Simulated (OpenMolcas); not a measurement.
# CASPT2(4,4)/ANO-XS-VDZ (DKH2, ipea shift 0.25 Eh, pt2 variant SS) run of C3H6F2 (1,3-difluoropropane)

Wanted: the energy of C3H6F2 (1,3-difluoropropane). 

The calculation is run with OpenMolcas 26.06.

## Step 1: The molecule

C3H6F2 has 11 atoms, charge 0, and is taken as a singlet. As SMILES, `FCCCF`. The shape is that of a PBE0-D4/def2-TZVP optimisation. This is one conformer, not always the lowest.

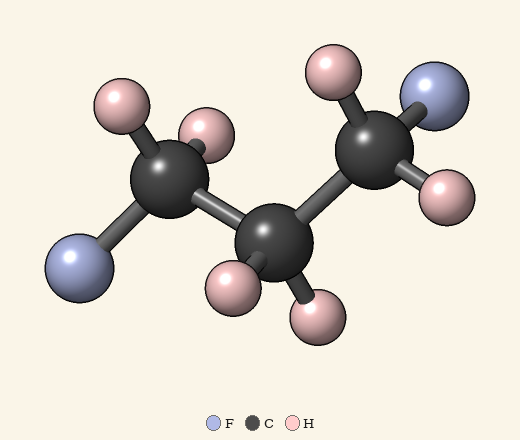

The structure, seen from a chosen angle (fluorine light blue, carbon dark grey, hydrogen pink).

## Step 2: The energy at CASPT2(4,4)/ANO-XS-VDZ (DKH2, ipea shift 0.25 Eh, pt2 variant SS)

The input, step3.input:

```
* C3H6F2 CASPT2
&GATEWAY
COORD
11
bohr
F     -3.71217800     2.70741062    -0.20238967
C     -1.35172110     1.89104893     0.56805167
C     -0.70864730    -0.56465017    -0.73283579
C      1.82831003    -1.58396844     0.06557350
F      3.73334293     0.07596699    -0.62587729
H     -1.40690110     1.65407728     2.62407370
H      0.01511781     3.36711401     0.10223418
H     -0.73359168    -0.29158474    -2.78092096
H     -2.15069730    -1.97703147    -0.27797871
H      1.93923695    -1.82944386     2.11800504
H      2.21740463    -3.39772757    -0.84262888
BASIS=ANO-XS-VDZ
GROUP=NoSym
&SEWARD
RELATIVISTIC=R02E00
&RASSCF
FILEORB=$CurrDir/step2.RasOrb
SPIN=1
NACTEL=4 0 0
INACTIVE=19
RAS2=4
ORBLISTING=Nothing
&CASPT2
IMAGINARY=0.2
```

Run with:

```sh
$ export MOLCAS_MEM=1860
$ pymolcas step3.input > step3.log
```

Standard output:

```text
--- Start Module: gateway ---
[...]
--- Stop Module: gateway /rc=_RC_ALL_IS_WELL_ ---
[...]
      Basis functions           57
[...]
--- Start Module: rasscf ---
[...]
      Number of active orbitals                  4
[...]
      Spin quantum number                      0.0
[...]
      Active orbitals                            4
[...]
      Number of CSFs                            20
[...]
      Number of root(s) required                 1
[...]
      Convergence after  4 iterations
[...]
      printout of CI-coefficients larger than  0.05 for root  1
      energy=    -316.115331
      conf/sym  1111     Coeff  Weight
             1  2200  -0.99050 0.98109
             8  2002   0.07194 0.00518
             9  ud20   0.05386 0.00290
            11  ud02  -0.05409 0.00293
            12  0220   0.07277 0.00530
      Natural orbitals and occupation numbers for root  1
      sym 1:   1.980861   1.981132   0.019081   0.018927
      ************************************************************************************************************************
      *                                                    Final results                                                     *
[...]
::    RASSCF root number  1 Total energy:   -316.11533117
[...]
      Total electronic charge=   42.000000
      Total            charge=   -0.000000
[...]
      Dipole Moment (debye):
      Origin of the operator (angstrom)=   -0.0165    0.3127   -0.1056
                   X=  3.3684E-01               Y= -2.3037E+00               Z=  1.1069E+00           Total=  2.5780E+00
      Quadrupole Moment (debye*angstrom):
[...]
--- Stop Module: rasscf /rc=_RC_ALL_IS_WELL_ ---
[...]
--- Start Module: caspt2 ---
[...]
      E2 (Variational):          -0.4599170462
      Total energy:            -316.5752482137
[...]
      Reference weight:           0.87420
[...]
::    CASPT2 Root  1     Total energy:   -316.57524821
[...]
--- Stop Module: caspt2 /rc=_RC_ALL_IS_WELL_ ---
[...]
```

Run time: 3.3 s. Hardware: 1 thread of Arm Neoverse V1, shared host; peak memory 0.39 GiB.

## Step 3: Summary of results

At CASPT2(4,4)/ANO-XS-VDZ (DKH2, ipea shift 0.25 Eh, pt2 variant SS), 5 core orbitals frozen:

| quantity | value |
| --- | --- |
| total energy | -316.57525 Eh |
| dipole moment (CASSCF density) | 2.58 D |
